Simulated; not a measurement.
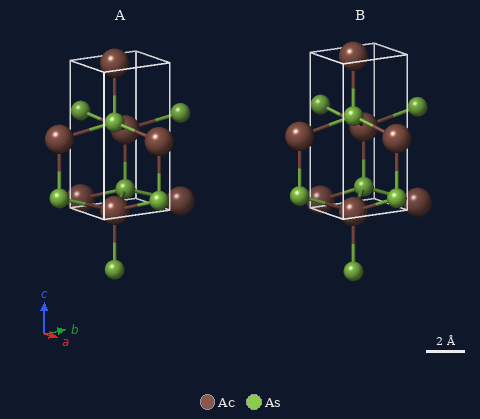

Two geometries of crystalline AcAs (built on the wurtzite type) (coarse preliminary run), drawn at one scale. One is the start of a relaxation, the other its converged end. A ball-and-stick model of the cell of the calculation, seen slightly off an axis.

Level of theory: DFT PBEsol, scalar-relativistic, plane waves, PAW. Set-up: plane-wave cutoff 600 eV; k-point mesh 4 × 4 × 2; occupations gaussian; smearing width 0.05 eV; no spin polarisation; cell relaxed at fixed volume; force threshold 0.04 eV/Å; at most 40 steps.

**Which of the two is the end point?**

Structure A is the relaxed one. Case: volume 49.777 Å^3/atom. The largest moves relative to the cell, 0.066 Å, are those of Ac and As atoms. Largest moves by element: As 0.066 Å, Ac 0.066 Å. The drawn cell changes at constant volume: a = b 5.254 → 5.396 Å (+2.7 %), c 8.327 → 7.896 Å (−5.2 %). Near-neighbour distances that change, for instance: Ac–As 3.207 → 3.174 Å, Ac–As 3.181 → 3.210 Å. Bond angles that change, for instance: As–Ac–As 107.5° → 104.0°, Ac–As–Ac 107.5° → 104.0°, Ac–As–Ac 111.4° → 114.4°. The space group stays P6_3mc (No. 186). Over 3 accepted moves (5 points after the start) the energy falls by 21.5 meV per cell of the calculation. Largest force component: 0.0015 eV/Å at the start, 0.0029 eV/Å at the end. Pressure: −5.11 GPa at the start and −5.44 GPa at the end. The line search rejected the trial step at point 3 of the run. At 1 point the geometry stayed and the basis and grid were re-selected for the new cell (energy shift of 0.1 meV per cell of the calculation at most each time).

The PBEsol fixed-volume relaxation behind this (4 atoms in its input) took 30 s of wall time on 4 threads of Arm Neoverse V1, with a peak memory of 0.97 GiB. The command was `dft run input.yaml --threads 4 --pin off --max-ram 8192MiB --backend cpu --events-out ev --progress --plain --runs-dir out`. The host was shared, and the program was a development build.
